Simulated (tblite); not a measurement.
# CH4F2SeSn (SMILES [CH3][Sn]([F])([F])[SeH]): IPEA1-xTB (ALPB acetonitrile)

Aim: the energy difference between two shapes of CH4F2SeSn at IPEA1-xTB (ALPB acetonitrile), from 2 runs. Input form: a Python script.

The results are computed with tblite 0.8.0.

4 further runs of the same task are left out: 4 set aside as unsound or not needed.

## Step 1: The structure to begin with

CH4F2SeSn: 9 atoms, total charge 0, spin state singlet. SMILES: `[CH3][Sn]([F])([F])[SeH]`. The shape comes from a force field and isn't a relaxed structure. This is one conformer, not always the lowest.

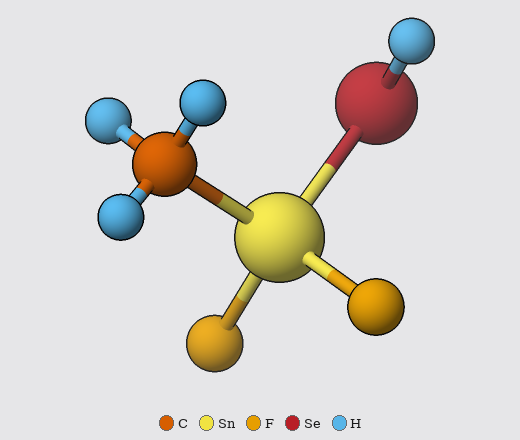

Viewed from a chosen angle; carbon orange, tin yellow, fluorine amber, selenium red, hydrogen blue.

## Step 2: Energy and forces at IPEA1-xTB (ALPB acetonitrile)

File script.py:

```python
# IPEA1-xTB energy and gradient
import json
import numpy as np
from tblite.interface import Calculator
from tblite.interface import symbols_to_numbers

geometry = """
C     -0.886800    -0.829300    -0.627600
Sn     0.903400     0.084200     0.022000
F      1.650200    -1.020400     1.402700
F      2.215000     0.221400    -1.476400
Se     0.449700     2.412400     0.929300
H     -0.741000    -1.785000    -1.040100
H     -1.613100    -0.847800     0.218800
H     -1.338700    -0.134200    -1.442600
H     -0.550200     1.852500     1.996800
"""
lines = [l.split() for l in geometry.strip().splitlines()]
symbols = [l[0] for l in lines]
numbers = np.array(symbols_to_numbers(symbols))
positions = np.array([l[1:4] for l in lines], float) / 0.5291772

calculator = Calculator("IPEA1-xTB", numbers, positions, charge=0, uhf=0)
calculator.add("alpb-solvation", "acetonitrile")
sp = calculator.singlepoint()

print(f"Total energy: {sp.get('energy') * 627.5095:.8f} kcal/mol")
eps = np.atleast_2d(sp.get("orbital-energies")) * 27.211386
occ = np.atleast_2d(sp.get("orbital-occupations"))
filled = occ.sum(axis=0) if eps.shape[0] == 1 else occ[0]
homo = np.nonzero(filled > 0.5)[0].max()
print(f"HOMO {eps[0, homo]:.4f} eV")
if homo + 1 < eps.shape[1]:
    print(f"LUMO {eps[0, homo + 1]:.4f} eV, gap {eps[0, homo + 1] - eps[0, homo]:.4f} eV")
mu = sp.get("dipole") * 2.541746
print(f"|mu|: {np.linalg.norm(mu):.4f} D, components " + " ".join(f"{c:.4f}" for c in mu))
q = sp.get("charges")
g = sp.get("gradient")
print("atom     charge      dE/dx        dE/dy        dE/dz   (Eh/bohr)")
for i, s in enumerate(symbols):
    print(f"{s:<2}{i + 1:<3} {q[i]:9.4f} {g[i, 0]:12.7f} {g[i, 1]:12.7f} {g[i, 2]:12.7f}")
print(f"gradient norm {np.linalg.norm(g):.6f} Eh/bohr")
out = {k: np.asarray(sp.get(k)).tolist() for k in ("energy", "gradient", "charges", "dipole", "orbital-energies", "orbital-occupations")}
out.update(symbols=symbols, positions=(positions * 0.529177210903).tolist())
json.dump(out, open("results.json", "w"))
```

Command:

```console
$ python script.py
```

What it wrote:

```text
------------------------------------------------------------
  cycle        total energy    energy error   density error
------------------------------------------------------------
      1     -21.32243697904  -2.1405917E+01   4.1803372E-01
      2     -21.43709471261  -1.1465773E-01   2.2703101E-01
      3     -21.43267637318   4.4183394E-03   1.2088985E-01
      4     -21.45267642197  -2.0000049E-02   2.1051605E-02
      5     -21.45326705580  -5.9063384E-04   1.0659858E-02
      6     -21.45351118829  -2.4413248E-04   3.3929697E-03
      7     -21.45356143142  -5.0243132E-05   5.0906632E-04
      8     -21.45356196315  -5.3173326E-07   2.8525180E-04
      9     -21.45356224567  -2.8251782E-07   4.7650937E-05
     10     -21.45356224917  -3.5031071E-09   1.5324475E-05
------------------------------------------------------------

 total:                                   0.005 sec
Total energy: -13462.31412020 kcal/mol
HOMO -12.0244 eV
LUMO -7.8519 eV, gap 4.1725 eV
|mu|: 7.6335 D, components -7.6115 0.3682 0.4471
atom     charge      dE/dx        dE/dy        dE/dz   (Eh/bohr)
C 1     -0.0301    0.0383171   -0.0488795    0.0146761
Sn2      0.3019    0.0434890   -0.0453256    0.0000549
F 3     -0.3300   -0.0174372    0.0175711   -0.0209689
F 4     -0.3551   -0.0122669    0.0004643    0.0073638
Se5      0.0301    0.0235606    0.0354832   -0.0319432
H 6      0.0755   -0.0022964    0.0287418    0.0102954
H 7      0.0898   -0.0168827    0.0009726    0.0143491
H 8      0.0816   -0.0198303    0.0285595   -0.0331889
H 9      0.1362   -0.0366532   -0.0175873    0.0393616
gradient norm 0.138030 Eh/bohr
```

Run time: 0.1 s. Hardware: 1 thread of Arm Neoverse V2, shared host.

## Step 3: The distorted shape

File job.py:

```python
# IPEA1-xTB energy and gradient
import json
import numpy as np
from tblite.interface import Calculator
from tblite.interface import symbols_to_numbers

geometry = """
C     -0.897523    -0.875910    -0.565592
Sn     0.914631     0.017090    -0.024995
F      1.708401    -0.993245     1.384850
F      2.247163     0.144201    -1.428876
Se     0.478681     2.376955     0.978179
H     -0.775833    -1.775605    -1.027324
H     -1.742216    -0.880978     0.194183
H     -1.372726    -0.084428    -1.423635
H     -0.523130     1.843233     1.923632
"""
lines = [l.split() for l in geometry.strip().splitlines()]
symbols = [l[0] for l in lines]
numbers = np.array(symbols_to_numbers(symbols))
positions = np.array([l[1:4] for l in lines], float) / 0.529177210903

tb = Calculator("IPEA1-xTB", numbers, positions, charge=0, uhf=0)
tb.add("alpb-solvation", "acetonitrile")
wfn = tb.singlepoint()

print(f"total energy: {wfn.get('energy') * 2625.4996:.8f} kJ/mol")
eps = np.atleast_2d(wfn.get("orbital-energies")) * 27.211386
occ = np.atleast_2d(wfn.get("orbital-occupations"))
filled = occ.sum(axis=0) if eps.shape[0] == 1 else occ[0]
homo = np.nonzero(filled > 0.5)[0].max()
print("  MO   occupation   energy/eV")
for i in range(max(0, homo - 4), min(eps.shape[1], homo + 5)):
    print(f"{i + 1:4d} {filled[i]:10.4f} {eps[0, i]:12.4f}")
mu = wfn.get("dipole") * 2.541746
print(f"Dipole moment: {np.linalg.norm(mu):.4f} D, components " + " ".join(f"{c:.4f}" for c in mu))
q = wfn.get("charges")
g = wfn.get("gradient")
print("atom     charge      dE/dx        dE/dy        dE/dz   (Eh/bohr)")
for i, s in enumerate(symbols):
    print(f"{s:<2}{i + 1:<3} {q[i]:9.4f} {g[i, 0]:12.7f} {g[i, 1]:12.7f} {g[i, 2]:12.7f}")
print(f"gradient norm {np.linalg.norm(g):.6f} Eh/bohr")
out = {k: np.asarray(wfn.get(k)).tolist() for k in ("energy", "gradient", "charges", "dipole", "orbital-energies", "orbital-occupations")}
out.update(symbols=symbols, positions=(positions * 0.529177210903).tolist())
json.dump(out, open("results.json", "w"))
```

Command:

```console
$ python job.py
```

What it wrote:

```text
------------------------------------------------------------
  cycle        total energy    energy error   density error
------------------------------------------------------------
      1     -21.29894744392  -2.1386387E+01   4.1541439E-01
      2     -21.41696633564  -1.1801889E-01   2.2901506E-01
      3     -21.41511687349   1.8494622E-03   1.2191397E-01
      4     -21.43397244805  -1.8855575E-02   1.9477235E-02
      5     -21.43439394042  -4.2149237E-04   9.6642115E-03
      6     -21.43463258173  -2.3864131E-04   3.0036575E-03
      7     -21.43466950899  -3.6927263E-05   6.3031550E-04
      8     -21.43467069140  -1.1824011E-06   2.6586846E-04
      9     -21.43467093145  -2.4005080E-07   3.9157732E-05
     10     -21.43467093238  -9.2999031E-10   1.9112712E-05
------------------------------------------------------------

 total:                                   0.005 sec
total energy: -56276.71995908 kJ/mol
  MO   occupation   energy/eV
  12     2.0000     -14.3592
  13     2.0000     -14.2617
  14     2.0000     -13.8385
  15     2.0000     -12.5653
  16     2.0000     -11.8924
  17     0.0000      -7.7746
  18     0.0000      -5.5184
  19     0.0000      -4.7823
  20     0.0000      -3.6271
Dipole moment: 7.6928 D, components -7.6750 -0.3671 -0.3724
atom     charge      dE/dx        dE/dy        dE/dz   (Eh/bohr)
C 1     -0.0248    0.0782170   -0.1035306    0.0257527
Sn2      0.3042    0.0478108   -0.0604378   -0.0196615
F 3     -0.3300   -0.0187540    0.0188026   -0.0211519
F 4     -0.3262   -0.0160413    0.0014458    0.0130091
Se5     -0.0120    0.0070163    0.0361759   -0.0061555
H 6      0.0795   -0.0049086    0.0602392    0.0277514
H 7      0.1004   -0.0369428    0.0016496    0.0145202
H 8      0.0799   -0.0353946    0.0539146   -0.0543790
H 9      0.1290   -0.0210028   -0.0082594    0.0203143
gradient norm 0.202094 Eh/bohr
```

It took 0.1 s on 1 thread of Arm Neoverse V2, shared host.

## Step 4: What came out

At IPEA1-xTB (ALPB acetonitrile):

| quantity | value |
| --- | --- |
| first shape: total energy | -21.45356 Eh |
| first shape: dipole moment | 7.63 D |
| first shape: HOMO energy | -12.02 eV |
| first shape: LUMO energy | -7.85 eV |
| first shape: HOMO–LUMO gap | 4.17 eV |
| first shape: largest force on an atom | 3.282 eV/Å |
| distorted shape: total energy | -21.43467 Eh |
| distorted shape: dipole moment | 7.69 D |
| distorted shape: HOMO energy | -11.89 eV |
| distorted shape: LUMO energy | -7.77 eV |
| distorted shape: HOMO–LUMO gap | 4.12 eV |
| distorted shape: largest force on an atom | 6.802 eV/Å |
| energy change with the atoms displaced | 0.514 eV |

In words: With the atoms displaced the energy rises by 0.51 eV (11.9 kcal/mol). The first shape isn't relaxed at this level, so the change isn't measured from a minimum. The largest force (first shape) is 3.28 eV/Å: the shape isn't a stationary point for this species at this level. Mulliken charges (distorted shape) run from -0.33 on F3 to +0.30 on Sn2.
